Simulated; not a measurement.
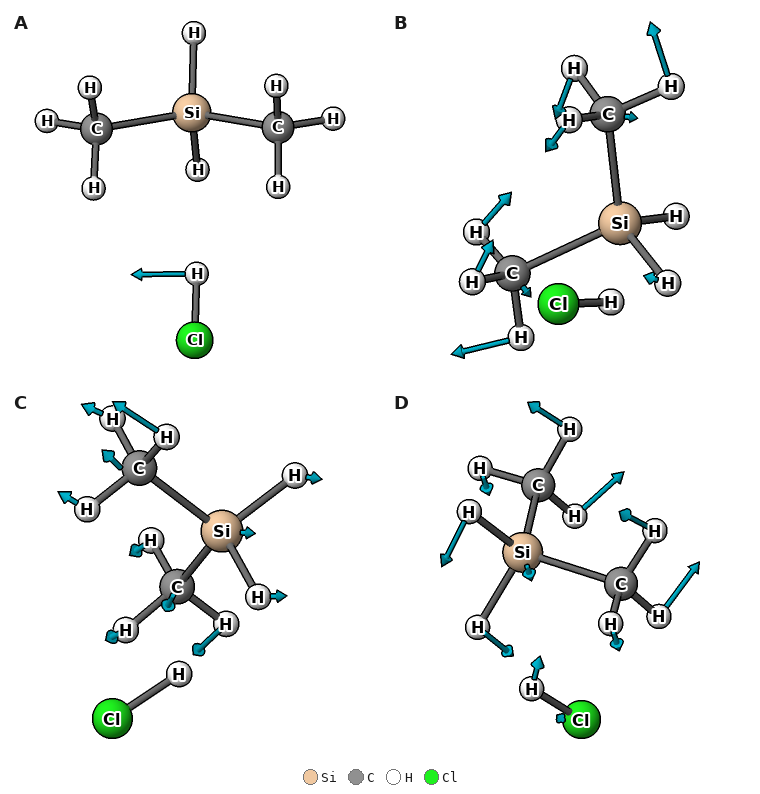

4 normal modes of one molecule or complex, as arrows. Harmonic vibrations computed with RKS PBE0-D4/def2-TZVP at a stationary point of the same level.

**Match the panels to the wavenumbers 122 cm⁻¹, 278 cm⁻¹, 664 cm⁻¹, 858 cm⁻¹.**

A: 278 cm⁻¹
B: 858 cm⁻¹, H–C–Si bending
C: 664 cm⁻¹
D: 122 cm⁻¹

The PBE0-D4/def2-TZVP vibrational analysis behind this (13 atoms in its input) took 83 s (wall time) on 8 threads of Arm Neoverse V2. The host was shared, and the program was a development build.
